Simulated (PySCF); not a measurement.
Run report: CH9NSi2, excited-state calculation

The run: excited-state calculation of CH9NSi2. Method and program: TDDFT B97-D/def2-SVPD, vertical, gas phase, core orbitals frozen in the response (PySCF 2.14.0).

The geometry comes from this level: GFN2-xTB. It belongs to a series of runs on one base structure; here: B97-D/def2-SVPD; 1 states.

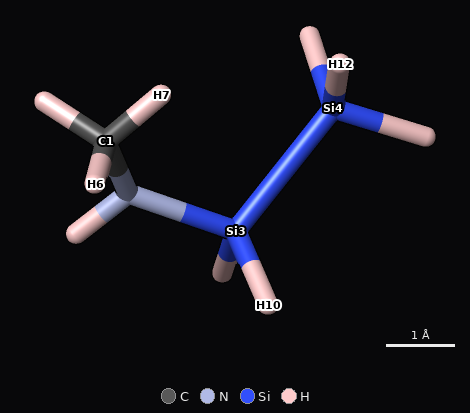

*The input geometry (stick view, seen at a tilt; atoms are numbered from 1 in the order of the input).*

Bond lengths as drawn: C–H 1.09 to 1.10 Å, C–N 1.44 Å, H–N 1.01 Å, H–Si 1.47 to 1.48 Å, N–Si 1.72 Å and Si–Si 2.31 Å.

### Key numbers

- outcome: converged
- total energy: −676.923917 hartree
- HOMO: −5.40 eV
- LUMO: −0.84 eV
- dipole moment: 1.26 D
- mean polarisability: 80.81 a.u.
- lowest excitation: 4.62 eV
- hardware: 1 CPU thread, shared host
- wall time: 15 s
- peak memory: 0.48 GiB

### Remarks

Settings chosen away from the usual ones: B97-D/def2-SVPD; 1 states.

### The input
```
{"job": {"kind": "uv", "xc": "B97-D", "basis": "def2-SVPD", "nstates": 1, "ntriplets": 0, "tda": false}, "charge": 0, "multiplicity": 1}
C     -1.488755     1.082829    -0.223961
N     -1.266897    -0.337257    -0.105295
Si     0.073170    -1.039139     0.721580
Si     2.018573    -0.135158    -0.121959
H     -2.096345     1.296042    -1.106503
H     -1.993531     1.508398     0.652216
H     -0.529219     1.583599    -0.338466
H     -2.141745    -0.839303    -0.071705
H     -0.121606    -2.468056     0.446817
H     -0.001478    -0.900475     2.194845
H      3.189501    -0.718917     0.540335
H      2.140712     1.316302     0.075292
H      2.213232    -0.348379    -1.559516
```

The first line tells a small driver script what to run in PySCF; the rest is the geometry in Å.

Command:
```bash
OMP_NUM_THREADS=1 python <driver script> task.json out
```

### The program's output
```
coarse grid: 10976 points
cycle   1  E = -676.7819785495  dE = -1.506e-03  |g| = 4.676e-01  |ddm| = 4.366e+00
cycle   2  E = -676.6380607305  dE =  1.439e-01  |g| = 9.021e-01  |ddm| = 1.976e+00
cycle   3  E = -676.8356003055  dE = -1.975e-01  |g| = 9.960e-02  |ddm| = 1.334e+00
cycle   4  E = -676.8382672059  dE = -2.667e-03  |g| = 3.365e-02  |ddm| = 2.015e-01
cycle   5  E = -676.8385351495  dE = -2.679e-04  |g| = 9.896e-03  |ddm| = 4.941e-02
cycle   6  E = -676.8385608466  dE = -2.570e-05  |g| = 1.350e-03  |ddm| = 1.615e-02
cycle   7  E = -676.8385615755  dE = -7.289e-07  |g| = 4.899e-04  |ddm| = 4.046e-03
final grid: 94400 points
cycle   8  E = -676.9239008995  dE = -2.505e-05  |g| = 8.122e-03  |ddm| = 1.199e-01
cycle   9  E = -676.9238566385  dE =  4.426e-05  |g| = 1.583e-02  |ddm| = 3.198e-02
cycle  10  E = -676.9239166254  dE = -5.999e-05  |g| = 1.162e-03  |ddm| = 2.129e-02
cycle  11  E = -676.9239169855  dE = -3.600e-07  |g| = 2.178e-04  |ddm| = 1.757e-03
cycle  12  E = -676.9239169981  dE = -1.261e-08  |g| = 4.559e-05  |ddm| = 3.628e-04
cycle  13  E = -676.9239169986  dE = -5.718e-10  |g| = 1.378e-05  |ddm| = 1.035e-04
```

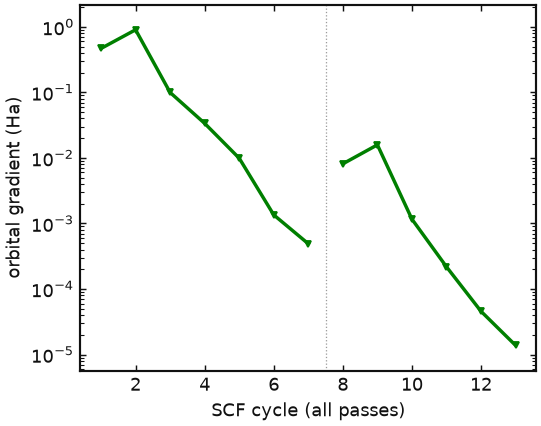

*Convergence of the self-consistent field: orbital gradient against the SCF cycle. The dotted line marks the change from a coarse to the final integration grid.*

The first 7 cycles use a coarse grid, the final grid takes over at cycle 8, and the field converges after 13 cycles in all.

```
converged SCF energy = -676.9239169986

Static polarisability (au): isotropic 80.813, principal 70.382 81.375 90.681

Singlet excitations
state   eV       nm        f      main configurations
  1   4.6154    268.6   0.00082   H->L 0.99
```

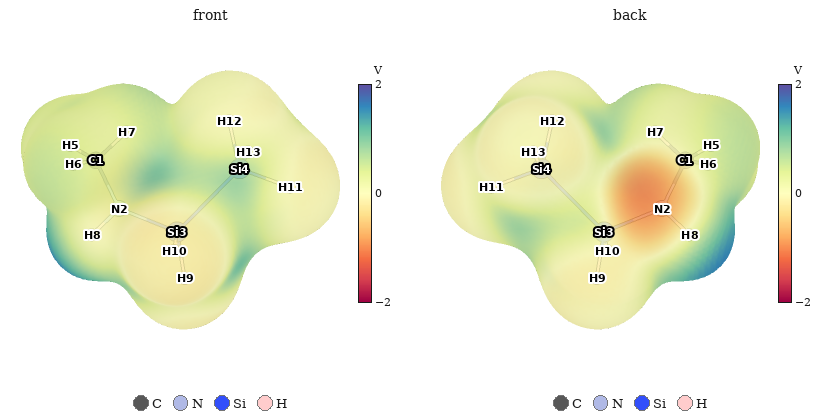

*The molecular electrostatic potential painted on the density surface at 0.002 e/bohr³, seen face on and from behind; red is negative and blue positive.*

A positive charge is drawn to the negative regions and a negative charge to the positive ones. Its dipole moment is 1.26 D.

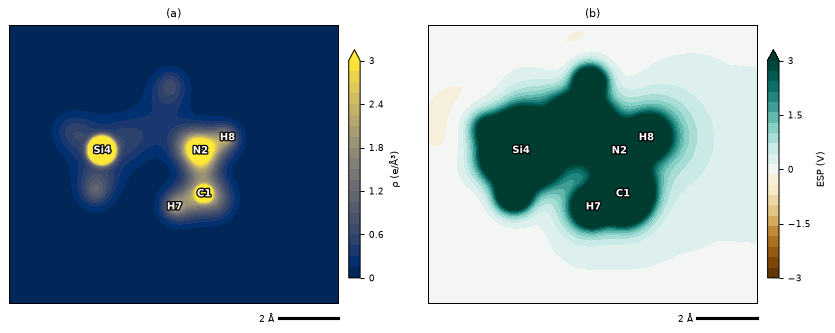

*(a) electron density; (b) electrostatic potential on the plane of atoms C1, N2 and H8.*

C–N (1.44 Å): ρ is about 1.9 e/Å³ halfway. N–H (1.01 Å): ρ is about 2.8 e/Å³ halfway, with its minimum of 2.3 e/Å³ about 0.8 Å from N. The potential has no marked negative region in this plane.

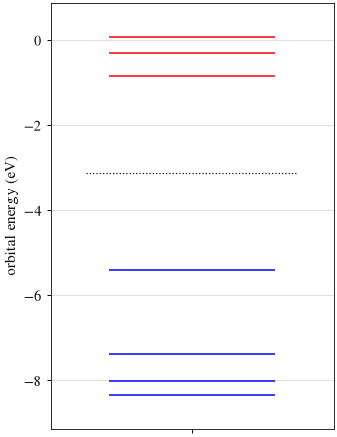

*Orbital energies near the frontier; the dotted line parts filled from empty levels, and levels within 0.02 eV of each other stand side by side.*

Highest filled −5.40 eV, lowest empty −0.84 eV, 4.56 eV apart.

Hardware used: one thread of Arm Neoverse V2. The machine was shared with other jobs.
